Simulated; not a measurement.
**Nudged elastic band, with input and output: CH$_{6}$NSi (charge +1)**

The run: nudged elastic band of CH$_{6}$NSi, charge +1. Method and program: RKS PBE0/def2-TZVP.

It belongs to a series of runs on one base structure; here: band between the two ends. Figures and captions count atoms from 1; the log counts them from 0 in places.

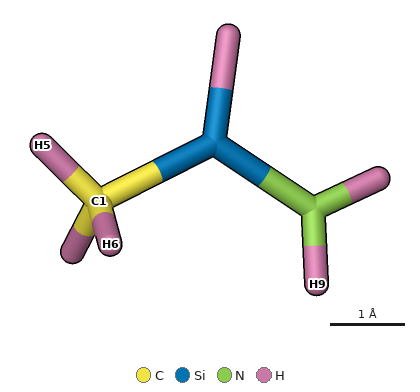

Figure 1. The starting structure (stick view, seen at a tilt; atoms are numbered from 1 in the order of the input). Bond lengths as drawn: C–H 1.09 to 1.10 Å, C–Si 1.82 Å, H–N 1.01 Å, H–Si 1.47 Å and N–Si 1.64 Å.

### The input
```yaml
crystal:
  periodic: [false, false, false]
  atoms:
    - { symbol: C, position_ang: [-0.783815, 0.820016, -0.820482] }
    - { symbol: Si, position_ang: [0.639824, -0.083379, -0.139398] }
    - { symbol: "N", position_ang: [0.494618, -1.01444, 1.206111] }
    - { symbol: H, position_ang: [-1.57547, 0.118091, -1.10285] }
    - { symbol: H, position_ang: [-0.485767, 1.392596, -1.701066] }
    - { symbol: H, position_ang: [-1.191977, 1.504519, -0.069748] }
    - { symbol: H, position_ang: [1.996385, -0.067014, -0.705355] }
    - { symbol: H, position_ang: [1.269866, -1.528507, 1.605895] }
    - { symbol: H, position_ang: [-0.363663, -1.141873, 1.726893] }
total_charge: 1
basis:
  gaussian: { orbitals: def2-TZVP }
hamiltonian:
  xc: pbe0
neb:
  order_check: false
  images: 9
  f_tol: 0.05
  max_iterations: 60
  initial_path: idpp
  final_atoms:
    - { symbol: C, position_ang: [-0.78185369, 0.83867976, -0.80078393] }
    - { symbol: Si, position_ang: [0.65335446, 0.09736679, 0.03295107] }
    - { symbol: "N", position_ang: [0.48315873, -1.19314077, 1.0351118] }
    - { symbol: H, position_ang: [-1.51456177, 1.17963858, -0.06191454] }
    - { symbol: H, position_ang: [-1.27102367, 0.09800869, -1.44223424] }
    - { symbol: H, position_ang: [-0.47121922, 1.68809325, -1.41239091] }
    - { symbol: H, position_ang: [2.0400622, 0.56296441, -0.10762486] }
    - { symbol: H, position_ang: [1.26167378, -1.63000491, 1.51242518] }
    - { symbol: H, position_ang: [-0.39958982, -1.6415968, 1.24446043] }
```

Machine: 2 threads of Arm Neoverse V2, 24 GiB of memory available, shared host.

Launched with:
```bash
dft run input.yaml --threads 2 --pin off --max-ram 3072MiB --backend cpu --events-out ev --progress --plain --runs-dir out
```

### The program's output
```
Engine: dft, aarch64-unknown-linux-gnu
Functional definition: PBE0
  parameter a = 0.25
  parameter kappa = 0.804
  parameter beta = 0.06672455060314922
  exchange = (1 - a)*pbe_x(kappa = kappa, mu = beta*pi^2/3) + a*exact_x
  correlation = pbe_c(beta = beta)
867 factors; their error is unknown
mean field evaluation 1: about -10472.6974 eV, gradient 9.7e1 eV
mean field evaluation 2: about -10449.3318 eV, gradient 1.2e2 eV
mean field evaluation 4: about -10490.5552 eV, gradient 1.0e1 eV
mean field evaluation 8: about -10490.8252 eV, gradient 2.9e-1 eV
mean field evaluation 16: about -10490.8253 eV, gradient 8.0e-6 eV
mean field -10490.82531185 eV, -385.5307192738 hartree, gradient 8.0e-6 eV, S^2 0.000000; 0 other end points of the search recorded, 0 dependent functions left out
the calculation of the forces begins
reference -10490.82533945 eV, -385.5307202881 hartree; 16, 16 occupied and 119, 119 virtual orbitals, 867 factors
867 factors; their error is unknown
mean field evaluation 32: about -10490.8253 eV, gradient 8.2e-6 eV
mean field -10490.82527161 eV, -385.5307177948 hartree, gradient 8.2e-6 eV, S^2 0.000000; 0 other end points of the search recorded, 0 dependent functions left out
[... from here on the field's lines of each further geometry are left out, up to the last ...]
NEB iter   1: max|band force component| = 4.554e-1 eV/Å  barrier→ = 0.0072 eV  barrier← = 0.0072 eV  CI = image 2  Δτ_max = 0.0564 Å  (278 SCF iters)
NEB iter   2: max|band force component| = 2.180e-1 eV/Å  barrier→ = -0.0002 eV  barrier← = -0.0003 eV  CI = image 1  Δτ_max = 0.0256 Å  (267 SCF iters)
NEB iter   3: max|band force component| = 5.885e-2 eV/Å  barrier→ = -0.0002 eV  barrier← = -0.0003 eV  CI = image 1  Δτ_max = 0.0247 Å  (267 SCF iters)
the calculation of the forces begins
reference -10490.82733993 eV, -385.5307938044 hartree; 16, 16 occupied and 119, 119 virtual orbitals, 867 factors
867 factors; their error is unknown
mean field evaluation 512: about -10490.8257 eV, gradient 2.9e-1 eV
mean field -10490.82581726 eV, -385.5307378473 hartree, gradient 3.9e-5 eV, S^2 0.000000; 1 other end points of the search recorded, 0 dependent functions left out
the calculation of the forces begins
reference -10490.82584500 eV, -385.5307388665 hartree; 16, 16 occupied and 119, 119 virtual orbitals, 867 factors
NEB iter   4: max|band force component| = 2.332e-2 eV/Å  barrier→ = -0.0005 eV  barrier← = -0.0005 eV  CI = image 1  Δτ_max = 0.0000 Å  (507 SCF iters)
```

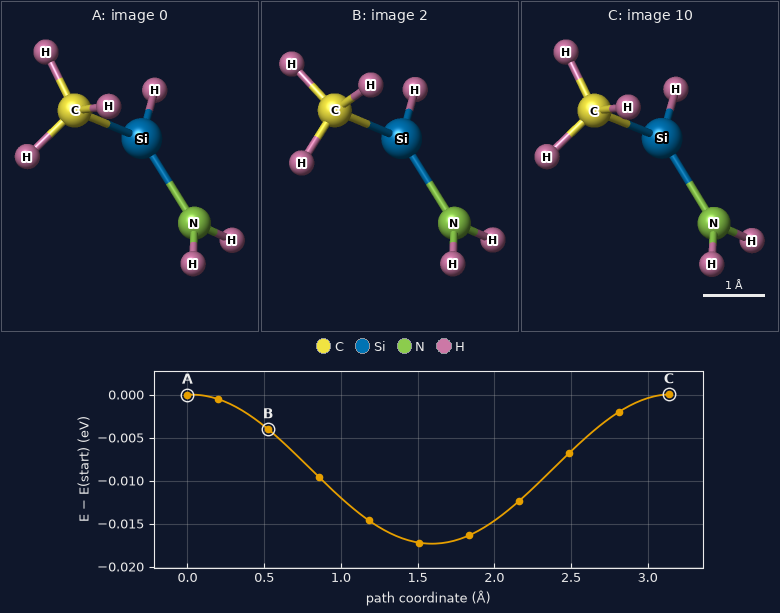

Figure 2. Images of the last band (counted from 0; ball-and-stick, seen at a tilt) above the energy along the path; the line is a cubic interpolation that uses the forces. No image lies above both ends; the end is 0.000 eV above the start. The path is 3.14 Å long. The band converged in 4 iterations.

```
Total energy: -10490.82584500 eV, -385.5307388665 hartree
Atom 0 at    -0.776953     0.862620    -0.781689 Å, force     0.003264     0.000260     0.007388 eV/Å
Atom 1 at     0.645101    -0.059270    -0.123800 Å, force     0.006605    -0.001351     0.004889 eV/Å
Atom 2 at     0.478596    -1.101116     1.135424 Å, force    -0.003985     0.005109    -0.002412 eV/Å
Atom 3 at    -1.596859     0.180376    -1.025646 Å, force    -0.006141     0.000360    -0.001579 eV/Å
Atom 4 at    -0.488420     1.416437    -1.677323 Å, force    -0.003892    -0.001088    -0.006469 eV/Å
Atom 5 at    -1.139896     1.572310    -0.030013 Å, force     0.000923     0.001910    -0.002392 eV/Å
Atom 6 at     2.020187     0.044891    -0.631328 Å, force     0.001883     0.000151     0.002221 eV/Å
Atom 7 at     1.253552    -1.621708     1.526888 Å, force     0.001330    -0.001224    -0.002447 eV/Å
Atom 8 at    -0.395309    -1.294530     1.607486 Å, force     0.000014    -0.004129     0.000801 eV/Å
Dipole moment:     0.058603    -0.089865     0.091602 e Å
this run last wrote the band of iteration 4 to [file]
```

### The last band as extended XYZ (Å, eV, eV/Å)
```
9
Properties=species:S:1:pos:R:3:forces:R:3 image=0 energy=-10490.82531
C    -0.7838    0.8200   -0.8205    0.0034  -0.0023   0.0028
Si    0.6398   -0.0834   -0.1394    0.0061   0.0028  -0.0067
N     0.4946   -1.0144    1.2061    0.0011  -0.0038   0.0062
H    -1.5755    0.1181   -1.1029   -0.0007  -0.0005  -0.0005
H    -0.4858    1.3926   -1.7011    0.0018   0.0008  -0.0009
H    -1.1920    1.5045   -0.0697   -0.0012   0.0003   0.0002
H     1.9964   -0.0670   -0.7054   -0.0092   0.0005   0.0017
H     1.2699   -1.5285    1.6059   -0.0037   0.0021  -0.0013
H    -0.3637   -1.1419    1.7269    0.0023   0.0001  -0.0016
9
Properties=species:S:1:pos:R:3:forces:R:3 image=1 energy=-10490.82582
C    -0.7770    0.8626   -0.7817    0.0033   0.0003   0.0074
Si    0.6451   -0.0593   -0.1238    0.0066  -0.0014   0.0049
N     0.4786   -1.1011    1.1354   -0.0040   0.0051  -0.0024
H    -1.5969    0.1804   -1.0256   -0.0061   0.0004  -0.0016
H    -0.4884    1.4164   -1.6773   -0.0039  -0.0011  -0.0065
H    -1.1399    1.5723   -0.0300    0.0009   0.0019  -0.0024
H     2.0202    0.0449   -0.6313    0.0019   0.0002   0.0022
H     1.2536   -1.6217    1.5269    0.0013  -0.0012  -0.0024
H    -0.3953   -1.2945    1.6075    0.0000  -0.0041   0.0008
9
Properties=species:S:1:pos:R:3:forces:R:3 image=2 energy=-10490.82934
C    -0.7741    0.9022   -0.7362   -0.0089   0.0096  -0.0031
Si    0.6486   -0.0282   -0.0963    0.0234  -0.0038   0.0146
N     0.4665   -1.1966    1.0439   -0.0103   0.0152   0.0042
H    -1.6381    0.2496   -0.8854   -0.0091   0.0024   0.0013
H    -0.5131    1.3896   -1.6783   -0.0073  -0.0077  -0.0081
H    -1.0533    1.6797   -0.0152    0.0036   0.0041  -0.0012
H     2.0415    0.1895   -0.5102    0.0053  -0.0015   0.0016
H     1.2432   -1.7178    1.4310    0.0034  -0.0028  -0.0052
H    -0.4212   -1.4680    1.4466   -0.0002  -0.0155  -0.0041
9
Properties=species:S:1:pos:R:3:forces:R:3 image=3 energy=-10490.83485
C    -0.7758    0.9411   -0.6826   -0.0010   0.0126  -0.0013
Si    0.6483    0.0023   -0.0607    0.0232  -0.0075   0.0106
N     0.4630   -1.2835    0.9446   -0.0182   0.0106   0.0025
H    -1.6742    0.3235   -0.7413   -0.0100   0.0024   0.0038
H    -0.5459    1.3587   -1.6666   -0.0093  -0.0100  -0.0070
H    -0.9729    1.7803   -0.0040    0.0012   0.0040  -0.0031
H     2.0479    0.3197   -0.3753    0.0058   0.0000   0.0048
H     1.2410   -1.8113    1.3199    0.0061   0.0018  -0.0062
H    -0.4315   -1.6309    1.2659    0.0022  -0.0139  -0.0042
9
Properties=species:S:1:pos:R:3:forces:R:3 image=4 energy=-10490.83993
C    -0.7803    0.9799   -0.6191    0.0058   0.0060  -0.0031
Si    0.6455    0.0305   -0.0194    0.0196  -0.0033   0.0127
N     0.4660   -1.3627    0.8319   -0.0180   0.0071   0.0063
H    -1.7027    0.3978   -0.5910   -0.0125   0.0036   0.0013
H    -0.5886    1.3245   -1.6401   -0.0096  -0.0070  -0.0059
H    -0.9019    1.8723    0.0069    0.0001   0.0025  -0.0011
H     2.0435    0.4325   -0.2253    0.0053  -0.0013   0.0025
H     1.2461   -1.8995    1.1896    0.0069   0.0031  -0.0076
H    -0.4277   -1.7753    1.0665    0.0024  -0.0108  -0.0052
9
Properties=species:S:1:pos:R:3:forces:R:3 image=5 energy=-10490.84251
C    -0.7871    1.0159   -0.5479    0.0082   0.0011  -0.0071
Si    0.6411    0.0554    0.0270    0.0149  -0.0008   0.0143
N     0.4757   -1.4300    0.7080   -0.0169   0.0064   0.0112
H    -1.7247    0.4698   -0.4356   -0.0107   0.0032  -0.0020
H    -0.6415    1.2845   -1.6000   -0.0079  -0.0018  -0.0033
H    -0.8409    1.9531    0.0180   -0.0022   0.0004   0.0025
H     2.0306    0.5245   -0.0624    0.0050  -0.0034  -0.0023
H     1.2583   -1.9779    1.0426    0.0070   0.0032  -0.0084
H    -0.4115   -1.8954    0.8504    0.0026  -0.0084  -0.0049
9
Properties=species:S:1:pos:R:3:forces:R:3 image=6 energy=-10490.84168
C    -0.7955    1.0462   -0.4736   -0.0019   0.0031  -0.0045
Si    0.6360    0.0767    0.0783    0.0160  -0.0071   0.0027
N     0.4914   -1.4808    0.5794   -0.0197   0.0044   0.0068
H    -1.7400    0.5364   -0.2775   -0.0041   0.0001  -0.0036
H    -0.7051    1.2354   -1.5500    0.0008   0.0026   0.0007
H    -0.7907    2.0205    0.0261   -0.0050   0.0002   0.0044
H     2.0113    0.5926    0.1099    0.0034  -0.0023  -0.0036
H     1.2770   -2.0411    0.8853    0.0067   0.0054  -0.0033
H    -0.3844   -1.9859    0.6220    0.0039  -0.0063   0.0005
9
Properties=species:S:1:pos:R:3:forces:R:3 image=7 energy=-10490.83767
C    -0.8051    1.0690   -0.4017   -0.0057   0.0065  -0.0029
Si    0.6299    0.0917    0.1288    0.0198  -0.0103  -0.0024
N     0.5122   -1.5149    0.4497   -0.0198   0.0056  -0.0010
H    -1.7479    0.5970   -0.1189   -0.0042  -0.0020  -0.0058
H    -0.7788    1.1770   -1.4931    0.0050   0.0048   0.0007
H    -0.7486    2.0733    0.0279   -0.0079  -0.0006   0.0074
H     1.9847    0.6373    0.2886    0.0039  -0.0020  -0.0040
H     1.3004   -2.0841    0.7315    0.0056   0.0052   0.0010
H    -0.3467   -2.0463    0.3872    0.0033  -0.0072   0.0070
9
Properties=species:S:1:pos:R:3:forces:R:3 image=8 energy=-10490.83212
C    -0.8159    1.0842   -0.3357   -0.0056   0.0079  -0.0054
Si    0.6224    0.1002    0.1758    0.0222  -0.0106  -0.0019
N     0.5382   -1.5338    0.3217   -0.0174   0.0070  -0.0044
H    -1.7483    0.6541    0.0371   -0.0070  -0.0027  -0.0051
H    -0.8623    1.1111   -1.4312    0.0055   0.0049  -0.0002
H    -0.7134    2.1120    0.0211   -0.0088   0.0003   0.0092
H     1.9491    0.6589    0.4702    0.0045  -0.0017  -0.0036
H     1.3280   -2.1082    0.5881    0.0044   0.0036   0.0025
H    -0.2977   -2.0786    0.1530    0.0022  -0.0085   0.0089
9
Properties=species:S:1:pos:R:3:forces:R:3 image=9 energy=-10490.82731
C    -0.8288    1.0926   -0.2754   -0.0019   0.0030  -0.0039
Si    0.6127    0.1024    0.2187    0.0162  -0.0058  -0.0014
N     0.5703   -1.5396    0.1960   -0.0122   0.0046  -0.0042
H    -1.7421    0.7103    0.1891   -0.0061  -0.0011  -0.0029
H    -0.9540    1.0416   -1.3632    0.0031   0.0033  -0.0007
H    -0.6849    2.1376    0.0073   -0.0063   0.0016   0.0067
H     1.9022    0.6589    0.6509    0.0030  -0.0015  -0.0018
H     1.3605   -2.1172    0.4545    0.0031   0.0028   0.0024
H    -0.2359   -2.0865   -0.0778    0.0010  -0.0069   0.0059
9
Properties=species:S:1:pos:R:3:forces:R:3 image=10 energy=-10490.82527
C    -0.7893    1.1190   -0.2844   -0.0180   0.0038  -0.0030
Si    0.6378    0.0821    0.1548    0.0120  -0.0039  -0.0005
N     0.5060   -1.5528    0.2478   -0.0138  -0.0002  -0.0064
H    -1.6036    0.9653    0.4313    0.0023  -0.0002   0.0006
H    -1.1606    0.8499   -1.2789    0.0048  -0.0019   0.0014
H    -0.5089    2.1742   -0.2836    0.0048   0.0016   0.0019
H     1.9846    0.5885    0.4530   -0.0003  -0.0016   0.0009
H     1.2812   -2.1580    0.4875    0.0043   0.0058   0.0025
H    -0.3472   -2.0682    0.0727    0.0038  -0.0033   0.0028
```

### Key numbers

| quantity | value |
| --- | --- |
| outcome | converged |
| highest image above the start | −0.001 eV |
| highest image above the end | −0.001 eV |
| wall time | 71 s (CPU time 2.3 min) |
| peak memory | 0.23 GiB |

### Remarks

Whether the highest image is a saddle point, and of what order, was not checked.
